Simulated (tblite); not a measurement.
# C$_{2}$H$_{6}$ClSi: geometry relaxation

C$_{2}$H$_{6}$ClSi, multiplicity 2, computed with GFN2-xTB geometry optimisation, gas phase (tblite 0.8.0).

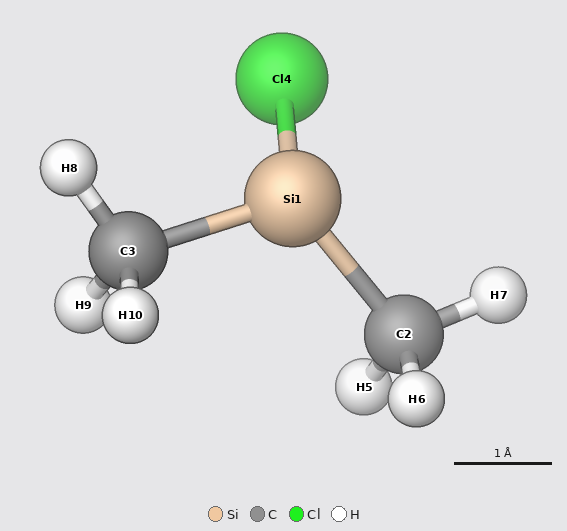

The structure as given in the input (ball-and-stick view, seen at a tilt; atoms are numbered from 1 in the order of the input).

The input:
```
{"job": {"kind": "relax", "xc": "GFN2-xTB", "basis": "xTB"}, "charge": 0, "multiplicity": 2}
Si    -0.427700    -0.039000     0.247500
C     -0.723500     1.127600    -1.209500
C     -1.542500    -1.520200     0.266800
Cl    -0.775200     1.094300     1.970500
H     -1.754000     1.480600    -1.193700
H     -0.519600     0.599300    -2.145600
H     -0.049500     2.000700    -1.129700
H     -1.346000    -2.123500     1.154400
H     -2.607400    -1.213400     0.285500
H     -1.400900    -2.128800    -0.629700
```

The first line tells a small driver script what to run in tblite; the rest is the geometry in Å.

Launched with:
```bash
OMP_NUM_THREADS=1 python <driver script> task.json out
```

What the program printed:
```
step      E/eV     max force
  0    -369.86141    1.259
  1    -369.90195    0.540
  2    -369.91165    0.226
  3    -369.91737    0.238
  4    -369.92130    0.178
  5    -369.92358    0.151
  6    -369.92504    0.119
  7    -369.92601    0.109
  8    -369.92664    0.081
  9    -369.92702    0.064
 10    -369.92724    0.042
 11    -369.92734    0.029
 12    -369.92739    0.018
 13    -369.92743    0.020
 14    -369.92747    0.022
 15    -369.92751    0.027
 16    -369.92756    0.027
 17    -369.92761    0.022
 18    -369.92765    0.019
 19    -369.92768    0.020
 20    -369.92771    0.019
 21    -369.92774    0.018
 22    -369.92777    0.013
 23    -369.92778    0.009
```

Trajectory as extended XYZ (Å, eV, eV/Å), 21 of the 24 frames kept, from step=0 to step=23:
```
10
Properties=species:S:1:pos:R:3:forces:R:3 step=0 energy=-369.86141
Si   -0.4277   -0.0390    0.2475    0.6300   0.9420   0.5490
C    -0.7235    1.1276   -1.2095    0.4670   0.2720  -0.1530
C    -1.5425   -1.5202    0.2668   -0.9550  -0.6880  -0.0590
Cl   -0.7752    1.0943    1.9705    0.0530  -0.2120  -0.2230
H    -1.7540    1.4806   -1.1937    0.0880   0.0250  -0.1560
H    -0.5196    0.5993   -2.1456   -0.1400   0.3500   0.1460
H    -0.0495    2.0007   -1.1297   -0.4430  -0.4470  -0.2120
H    -1.3460   -2.1235    1.1544   -0.1570  -0.0600  -0.2310
H    -2.6074   -1.2134    0.2855    0.4870  -0.1820   0.0580
H    -1.4009   -2.1288   -0.6297   -0.0300  -0.0010   0.2800
10
Properties=species:S:1:pos:R:3:forces:R:3 step=1 energy=-369.90195
Si   -0.4187   -0.0255    0.2554    0.2300   0.3140   0.3740
C    -0.7168    1.1315   -1.2116    0.0350   0.0300  -0.0050
C    -1.5561   -1.5301    0.2659   -0.0910  -0.0470   0.0110
Cl   -0.7744    1.0913    1.9673    0.0290  -0.1160  -0.0950
H    -1.7528    1.4810   -1.1959    0.1800  -0.0040  -0.1370
H    -0.5216    0.6043   -2.1435   -0.0770   0.2460   0.0140
H    -0.0558    1.9943   -1.1327   -0.1540  -0.0710  -0.1990
H    -1.3483   -2.1244    1.1511   -0.1600  -0.1490  -0.1140
H    -2.6005   -1.2160    0.2863    0.0410  -0.0840   0.0540
H    -1.4013   -2.1288   -0.6257   -0.0340  -0.1190   0.0980
10
Properties=species:S:1:pos:R:3:forces:R:3 step=2 energy=-369.91165
Si   -0.4131   -0.0177    0.2637    0.0760   0.0560   0.1850
C    -0.7154    1.1325   -1.2120   -0.0210  -0.0780   0.0820
C    -1.5595   -1.5321    0.2661    0.1660   0.1210   0.0170
Cl   -0.7738    1.0887    1.9650    0.0070  -0.0360   0.0190
H    -1.7491    1.4809   -1.1989    0.0950   0.0130  -0.1090
H    -0.5234    0.6098   -2.1430   -0.0420   0.1550  -0.0580
H    -0.0596    1.9922   -1.1370   -0.0300   0.0850  -0.1750
H    -1.3517   -2.1274    1.1485   -0.1430  -0.1660  -0.0570
H    -2.5989   -1.2180    0.2875   -0.0810  -0.0370   0.0450
H    -1.4020   -2.1311   -0.6233   -0.0270  -0.1120   0.0520
10
Properties=species:S:1:pos:R:3:forces:R:3 step=3 energy=-369.91737
Si   -0.4082   -0.0120    0.2719   -0.0040  -0.1030   0.0240
C    -0.7145    1.1316   -1.2105   -0.0030  -0.0730   0.0890
C    -1.5586   -1.5314    0.2664    0.1860   0.1470   0.0250
Cl   -0.7733    1.0865    1.9643   -0.0130   0.0310   0.1170
H    -1.7454    1.4812   -1.2027    0.0120   0.0220  -0.0690
H    -0.5252    0.6159   -2.1439   -0.0140   0.0710  -0.0850
H    -0.0624    1.9926   -1.1429    0.0220   0.1350  -0.1400
H    -1.3565   -2.1324    1.1458   -0.1140  -0.1470  -0.0260
H    -2.5993   -1.2198    0.2891   -0.0600  -0.0150   0.0300
H    -1.4029   -2.1345   -0.6207   -0.0120  -0.0690   0.0350
10
Properties=species:S:1:pos:R:3:forces:R:3 step=5 energy=-369.92358
Si   -0.4020   -0.0097    0.2814   -0.0250  -0.0970  -0.0830
C    -0.7120    1.1292   -1.2063    0.0270   0.0490  -0.0400
C    -1.5528   -1.5267    0.2681   -0.0070  -0.0420   0.0330
Cl   -0.7735    1.0859    1.9699   -0.0170   0.0510   0.1410
H    -1.7413    1.4825   -1.2098   -0.0290   0.0010   0.0080
H    -0.5279    0.6258   -2.1484    0.0140  -0.0180  -0.0290
H    -0.0654    1.9982   -1.1563    0.0180   0.0710  -0.0600
H    -1.3672   -2.1446    1.1412   -0.0490  -0.0620  -0.0030
H    -2.5998   -1.2228    0.2921    0.0550   0.0160   0.0040
H    -1.4043   -2.1404   -0.6154    0.0150   0.0310   0.0280
10
Properties=species:S:1:pos:R:3:forces:R:3 step=6 energy=-369.92504
Si   -0.4011   -0.0116    0.2819   -0.0150  -0.0070  -0.0490
C    -0.7108    1.1297   -1.2061    0.0210   0.0710  -0.0710
C    -1.5512   -1.5263    0.2694   -0.0630  -0.0960   0.0300
Cl   -0.7739    1.0871    1.9750   -0.0050   0.0130   0.0810
H    -1.7409    1.4829   -1.2116   -0.0130  -0.0090   0.0240
H    -0.5283    0.6281   -2.1503    0.0170  -0.0260  -0.0030
H    -0.0657    2.0016   -1.1613    0.0040   0.0310  -0.0340
H    -1.3713   -2.1494    1.1399   -0.0250  -0.0420   0.0160
H    -2.5987   -1.2232    0.2931    0.0590   0.0280  -0.0010
H    -1.4043   -2.1413   -0.6134    0.0210   0.0380   0.0070
10
Properties=species:S:1:pos:R:3:forces:R:3 step=7 energy=-369.92601
Si   -0.4009   -0.0132    0.2813   -0.0150   0.0580  -0.0100
C    -0.7098    1.1313   -1.2073    0.0110   0.0560  -0.0620
C    -1.5509   -1.5276    0.2709   -0.0590  -0.0880   0.0240
Cl   -0.7744    1.0880    1.9798    0.0060  -0.0240   0.0200
H    -1.7409    1.4830   -1.2122    0.0010  -0.0110   0.0260
H    -0.5282    0.6290   -2.1517    0.0160  -0.0240   0.0080
H    -0.0657    2.0046   -1.1653   -0.0040   0.0100  -0.0200
H    -1.3746   -2.1535    1.1394   -0.0100  -0.0370   0.0340
H    -2.5971   -1.2228    0.2937    0.0310   0.0330  -0.0020
H    -1.4039   -2.1412   -0.6120    0.0210   0.0250  -0.0170
10
Properties=species:S:1:pos:R:3:forces:R:3 step=8 energy=-369.92664
Si   -0.4013   -0.0133    0.2805   -0.0230   0.0760   0.0150
C    -0.7090    1.1332   -1.2091    0.0010   0.0250  -0.0320
C    -1.5514   -1.5298    0.2724   -0.0200  -0.0420   0.0160
Cl   -0.7745    1.0883    1.9835    0.0120  -0.0450  -0.0200
H    -1.7409    1.4828   -1.2122    0.0070  -0.0060   0.0180
H    -0.5278    0.6291   -2.1526    0.0140  -0.0190   0.0070
H    -0.0656    2.0071   -1.1684   -0.0050   0.0050  -0.0140
H    -1.3769   -2.1570    1.1399   -0.0030  -0.0320   0.0400
H    -2.5957   -1.2219    0.2940   -0.0010   0.0300  -0.0010
H    -1.4032   -2.1407   -0.6115    0.0170   0.0090  -0.0290
10
Properties=species:S:1:pos:R:3:forces:R:3 step=9 energy=-369.92702
Si   -0.4021   -0.0122    0.2802   -0.0290   0.0530   0.0200
C    -0.7084    1.1348   -1.2107   -0.0040  -0.0020  -0.0020
C    -1.5520   -1.5318    0.2736    0.0150   0.0030   0.0090
Cl   -0.7744    1.0876    1.9856    0.0110  -0.0480  -0.0310
H    -1.7408    1.4826   -1.2118    0.0050   0.0010   0.0070
H    -0.5272    0.6287   -2.1531    0.0110  -0.0140   0.0050
H    -0.0656    2.0088   -1.1707   -0.0030   0.0060  -0.0130
H    -1.3785   -2.1599    1.1410   -0.0020  -0.0210   0.0290
H    -2.5949   -1.2207    0.2942   -0.0150   0.0200   0.0000
H    -1.4024   -2.1403   -0.6118    0.0110   0.0020  -0.0230
10
Properties=species:S:1:pos:R:3:forces:R:3 step=10 energy=-369.92724
Si   -0.4031   -0.0106    0.2804   -0.0260   0.0160   0.0120
C    -0.7082    1.1357   -1.2117   -0.0060  -0.0130   0.0120
C    -1.5520   -1.5329    0.2744    0.0260   0.0250   0.0040
Cl   -0.7742    1.0863    1.9862    0.0060  -0.0370  -0.0200
H    -1.7407    1.4826   -1.2115    0.0010   0.0060  -0.0030
H    -0.5267    0.6283   -2.1533    0.0080  -0.0100   0.0040
H    -0.0657    2.0099   -1.1722   -0.0020   0.0060  -0.0130
H    -1.3794   -2.1619    1.1421   -0.0030  -0.0060   0.0090
H    -2.5946   -1.2197    0.2943   -0.0100   0.0070   0.0010
H    -1.4018   -2.1399   -0.6123    0.0060   0.0060  -0.0070
10
Properties=species:S:1:pos:R:3:forces:R:3 step=12 energy=-369.92739
Si   -0.4046   -0.0091    0.2810   -0.0030  -0.0130  -0.0050
C    -0.7082    1.1358   -1.2118   -0.0030  -0.0030   0.0050
C    -1.5514   -1.5327    0.2751    0.0030   0.0120   0.0010
Cl   -0.7738    1.0839    1.9858   -0.0020  -0.0160   0.0090
H    -1.7406    1.4828   -1.2115   -0.0020   0.0060  -0.0100
H    -0.5260    0.6275   -2.1531    0.0020  -0.0080   0.0090
H    -0.0660    2.0106   -1.1736   -0.0040  -0.0010  -0.0090
H    -1.3801   -2.1630    1.1429   -0.0020   0.0110  -0.0100
H    -2.5945   -1.2189    0.2944    0.0070  -0.0030   0.0010
H    -1.4012   -2.1392   -0.6127    0.0040   0.0150   0.0100
10
Properties=species:S:1:pos:R:3:forces:R:3 step=13 energy=-369.92743
Si   -0.4052   -0.0089    0.2810    0.0100  -0.0100  -0.0070
C    -0.7083    1.1357   -1.2117   -0.0030   0.0030  -0.0020
C    -1.5510   -1.5322    0.2753   -0.0090   0.0010  -0.0010
Cl   -0.7737    1.0827    1.9858   -0.0040  -0.0090   0.0170
H    -1.7406    1.4831   -1.2118   -0.0020   0.0040  -0.0100
H    -0.5258    0.6271   -2.1527    0.0000  -0.0070   0.0090
H    -0.0662    2.0107   -1.1743   -0.0050  -0.0050  -0.0060
H    -1.3803   -2.1630    1.1429    0.0010   0.0120  -0.0090
H    -2.5943   -1.2187    0.2945    0.0070  -0.0030   0.0010
H    -1.4009   -2.1386   -0.6125    0.0040   0.0130   0.0080
10
Properties=species:S:1:pos:R:3:forces:R:3 step=14 energy=-369.92747
Si   -0.4056   -0.0090    0.2810    0.0210  -0.0010  -0.0050
C    -0.7085    1.1357   -1.2116   -0.0020   0.0070  -0.0070
C    -1.5508   -1.5317    0.2755   -0.0150  -0.0060  -0.0020
Cl   -0.7737    1.0812    1.9862   -0.0040  -0.0050   0.0210
H    -1.7407    1.4834   -1.2123   -0.0020   0.0020  -0.0100
H    -0.5255    0.6265   -2.1522   -0.0020  -0.0070   0.0080
H    -0.0665    2.0108   -1.1751   -0.0030  -0.0060  -0.0030
H    -1.3805   -2.1629    1.1427    0.0040   0.0100  -0.0040
H    -2.5940   -1.2186    0.2946    0.0010   0.0000   0.0010
H    -1.4005   -2.1378   -0.6122    0.0040   0.0080   0.0020
10
Properties=species:S:1:pos:R:3:forces:R:3 step=15 energy=-369.92751
Si   -0.4057   -0.0090    0.2808    0.0250   0.0090   0.0000
C    -0.7088    1.1357   -1.2116   -0.0020   0.0060  -0.0080
C    -1.5507   -1.5312    0.2757   -0.0140  -0.0080  -0.0040
Cl   -0.7738    1.0795    1.9871   -0.0040  -0.0040   0.0210
H    -1.7409    1.4838   -1.2130   -0.0030  -0.0010  -0.0090
H    -0.5252    0.6256   -2.1516   -0.0040  -0.0070   0.0040
H    -0.0668    2.0109   -1.1761    0.0000  -0.0050   0.0000
H    -1.3807   -2.1626    1.1425    0.0060   0.0060   0.0030
H    -2.5937   -1.2184    0.2947   -0.0080   0.0040   0.0000
H    -1.4000   -2.1367   -0.6120    0.0030   0.0000  -0.0070
10
Properties=species:S:1:pos:R:3:forces:R:3 step=16 energy=-369.92756
Si   -0.4053   -0.0089    0.2806    0.0200   0.0160   0.0070
C    -0.7091    1.1359   -1.2117   -0.0010   0.0020  -0.0060
C    -1.5508   -1.5307    0.2759   -0.0050  -0.0030  -0.0050
Cl   -0.7739    1.0775    1.9885   -0.0020  -0.0030   0.0180
H    -1.7411    1.4842   -1.2140   -0.0030  -0.0040  -0.0070
H    -0.5250    0.6246   -2.1508   -0.0060  -0.0070  -0.0020
H    -0.0672    2.0109   -1.1773    0.0030  -0.0020   0.0030
H    -1.3809   -2.1622    1.1424    0.0080   0.0020   0.0090
H    -2.5936   -1.2181    0.2949   -0.0150   0.0060  -0.0010
H    -1.3994   -2.1355   -0.6118    0.0010  -0.0080  -0.0140
10
Properties=species:S:1:pos:R:3:forces:R:3 step=17 energy=-369.92761
Si   -0.4046   -0.0086    0.2805    0.0070   0.0170   0.0120
C    -0.7095    1.1361   -1.2119    0.0000  -0.0030  -0.0020
C    -1.5510   -1.5302    0.2760    0.0050   0.0030  -0.0060
Cl   -0.7741    1.0752    1.9904    0.0000  -0.0030   0.0130
H    -1.7414    1.4846   -1.2153   -0.0030  -0.0070  -0.0040
H    -0.5249    0.6233   -2.1500   -0.0070  -0.0060  -0.0080
H    -0.0675    2.0109   -1.1785    0.0060   0.0020   0.0030
H    -1.3809   -2.1616    1.1423    0.0080   0.0010   0.0100
H    -2.5938   -1.2177    0.2950   -0.0140   0.0070  -0.0020
H    -1.3987   -2.1344   -0.6119   -0.0030  -0.0120  -0.0160
10
Properties=species:S:1:pos:R:3:forces:R:3 step=18 energy=-369.92765
Si   -0.4039   -0.0080    0.2807   -0.0080   0.0120   0.0130
C    -0.7098    1.1362   -1.2121    0.0020  -0.0050   0.0010
C    -1.5511   -1.5297    0.2759    0.0110   0.0070  -0.0050
Cl   -0.7743    1.0734    1.9921    0.0020  -0.0020   0.0100
H    -1.7417    1.4848   -1.2164   -0.0010  -0.0090  -0.0010
H    -0.5249    0.6221   -2.1495   -0.0070  -0.0040  -0.0090
H    -0.0677    2.0109   -1.1794    0.0060   0.0040   0.0020
H    -1.3807   -2.1611    1.1424    0.0060   0.0020   0.0040
H    -2.5941   -1.2172    0.2950   -0.0060   0.0060  -0.0040
H    -1.3982   -2.1337   -0.6122   -0.0070  -0.0100  -0.0100
10
Properties=species:S:1:pos:R:3:forces:R:3 step=20 energy=-369.92771
Si   -0.4033   -0.0067    0.2816   -0.0190   0.0000   0.0040
C    -0.7100    1.1361   -1.2124    0.0040  -0.0030   0.0000
C    -1.5509   -1.5289    0.2754    0.0050   0.0030  -0.0030
Cl   -0.7744    1.0711    1.9949    0.0020   0.0010   0.0090
H    -1.7421    1.4845   -1.2178    0.0030  -0.0080   0.0030
H    -0.5254    0.6205   -2.1493   -0.0030   0.0000  -0.0030
H    -0.0676    2.0109   -1.1802    0.0010  -0.0020  -0.0020
H    -1.3800   -2.1601    1.1426    0.0020   0.0080  -0.0090
H    -2.5945   -1.2164    0.2948    0.0140   0.0000  -0.0050
H    -1.3981   -2.1334   -0.6130   -0.0080   0.0010   0.0050
10
Properties=species:S:1:pos:R:3:forces:R:3 step=21 energy=-369.92774
Si   -0.4036   -0.0059    0.2823   -0.0150  -0.0030  -0.0010
C    -0.7100    1.1359   -1.2126    0.0030  -0.0010  -0.0010
C    -1.5506   -1.5283    0.2751   -0.0020  -0.0010  -0.0020
Cl   -0.7744    1.0700    1.9966    0.0010   0.0030   0.0080
H    -1.7422    1.4840   -1.2184    0.0040  -0.0060   0.0050
H    -0.5258    0.6197   -2.1493    0.0000   0.0020   0.0020
H    -0.0675    2.0108   -1.1807   -0.0030  -0.0060  -0.0040
H    -1.3796   -2.1593    1.1425    0.0000   0.0080  -0.0120
H    -2.5944   -1.2160    0.2946    0.0180  -0.0010  -0.0040
H    -1.3983   -2.1332   -0.6133   -0.0060   0.0050   0.0090
10
Properties=species:S:1:pos:R:3:forces:R:3 step=22 energy=-369.92777
Si   -0.4042   -0.0052    0.2829   -0.0060  -0.0030  -0.0040
C    -0.7099    1.1357   -1.2127    0.0010   0.0000  -0.0010
C    -1.5503   -1.5278    0.2747   -0.0060  -0.0040  -0.0010
Cl   -0.7743    1.0688    1.9985    0.0000   0.0040   0.0060
H    -1.7423    1.4835   -1.2190    0.0040  -0.0030   0.0050
H    -0.5261    0.6189   -2.1493    0.0020   0.0030   0.0050
H    -0.0675    2.0108   -1.1814   -0.0050  -0.0080  -0.0050
H    -1.3792   -2.1585    1.1422    0.0000   0.0050  -0.0100
H    -2.5940   -1.2155    0.2943    0.0130  -0.0010  -0.0030
H    -1.3985   -2.1330   -0.6135   -0.0020   0.0060   0.0080
10
Properties=species:S:1:pos:R:3:forces:R:3 step=23 energy=-369.92778
Si   -0.4046   -0.0049    0.2831    0.0010   0.0000  -0.0030
C    -0.7099    1.1356   -1.2128   -0.0010  -0.0010   0.0000
C    -1.5502   -1.5276    0.2745   -0.0040  -0.0020   0.0000
Cl   -0.7743    1.0682    1.9996   -0.0010   0.0030   0.0030
H    -1.7422    1.4832   -1.2192    0.0010  -0.0010   0.0050
H    -0.5263    0.6185   -2.1492    0.0030   0.0010   0.0040
H    -0.0675    2.0106   -1.1819   -0.0040  -0.0060  -0.0050
H    -1.3790   -2.1580    1.1419    0.0000   0.0010  -0.0040
H    -2.5936   -1.2153    0.2941    0.0040   0.0010  -0.0020
H    -1.3987   -2.1327   -0.6135    0.0000   0.0030   0.0030
```

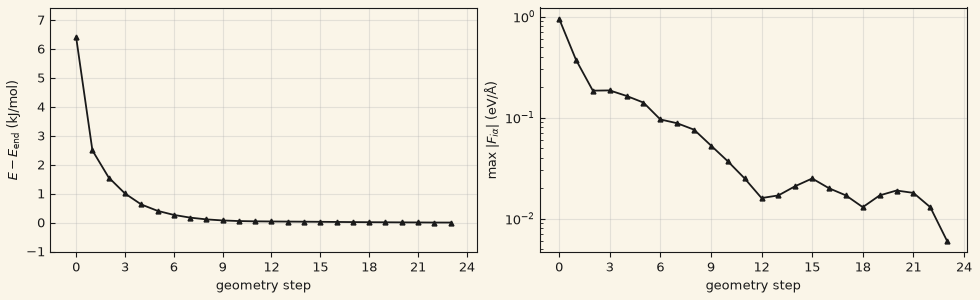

Progress of the relaxation, step by step (steps are counted from 0).

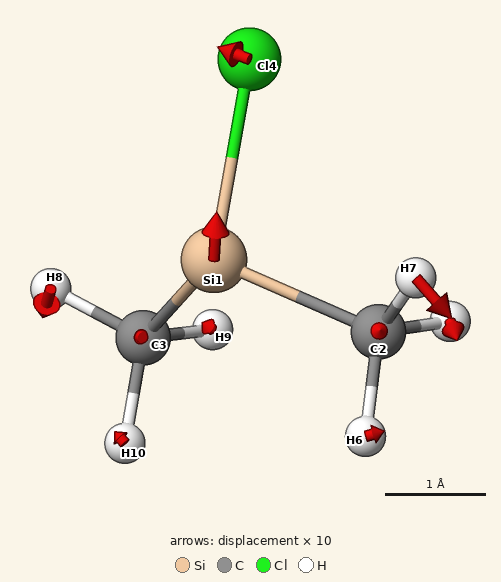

The starting structure with the displacements as red arrows, magnified 10 times (ball-and-stick view, seen at a tilt). The two geometries are laid on each other by the best rigid fit. Over 23 geometry steps the energy falls by 6.40 kJ/mol. The largest force component goes from 0.95 to 0.006 eV/Å. The largest move after the best rigid fit is that of H7, 0.056 Å. By element the largest moves are H 0.056 Å, Si 0.054 Å, Cl 0.039 Å, C 0.016 Å. Distances before and after: Si1–C3 1.854 → 1.906 Å, Si1–Cl4 2.091 → 2.058 Å, C2–H7 1.106 → 1.086 Å, Si1–C2 1.890 → 1.906 Å. Among the angles that change: C2–Si1–Cl4 105.9° → 108.3°. (Atoms are counted from 1 in the order of the input.)

Summary:

```json
{"quantity": "outcome", "value": "converged"}
{"quantity": "total energy", "value": "−369.9278 eV"}
{"quantity": "hardware", "value": "1 CPU thread, shared host"}
{"quantity": "peak memory", "value": "0.31 GiB"}
```

Time and hardware: the GFN2-xTB geometry optimisation behind this (10 atoms in its input) needed 0.08 s of wall time on one thread of Arm Neoverse V2. The machine was shared with other jobs, which can slow a run.
